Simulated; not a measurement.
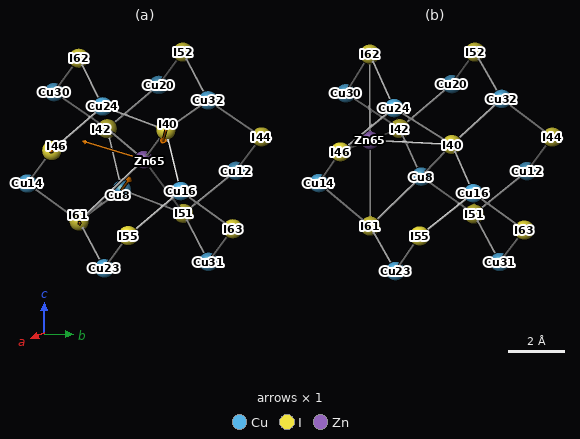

The structure of a defect cell of composition Cu32I32Zn before (left) and after (right) a relaxation, at one scale. The orange arrows give the displacements, at their true length.

Style: ball-and-stick. Shown: the atoms within 5.0 Å of the atom that moves most (axes of the cell of the calculation (origin shifted)), slightly off an axis.

The atoms of the start lie slightly off their symmetric places, so part of the fall in energy undoes that.

These are results of DFT, PBEsol, PAW, plane waves, not measurements. Set-up: plane-wave cutoff 420 eV; k-point mesh 1 × 1 × 1; mesh shifted by (0.25, 0.25, 0.25); no spin polarisation; atoms relaxed in a fixed cell; force threshold 0.03 eV/Å; at most 80 steps.

Summarise the run.

The largest move is that of Zn65, 2.42 Å along [1 −3 1]. Largest moves by element: Zn 2.42 Å, Cu 1.05 Å, I 0.96 Å. The cell doesn't change. Near-neighbour distances that change, for instance: Cu8–I40 4.639 → 2.656 Å, Cu30–Zn65 4.403 → 2.515 Å, I51–Zn65 3.253 → 5.111 Å, Cu14–Zn65 4.370 → 2.516 Å. New bonds form, among them: Cu8–I40 (4.64 → 2.66 Å). Bond angles that change, for instance: I40–Zn65–I42 131.8° → 89.7°, Cu32–I40–Zn65 84.7° → 122.4°, Cu16–I40–Zn65 85.8° → 122.5°. After 18 accepted moves (19 points after the start) the energy has fallen by 2.583 eV per cell of the calculation. The largest force component goes from 1.9 to 0.027 eV/Å. 1 step only repeated the SCF at the same geometry. The run took 67 s on 1 × NVIDIA H100 80GB HBM3 with 4 threads of AMD EPYC 7R13 Processor, peak memory 1.8 GiB.
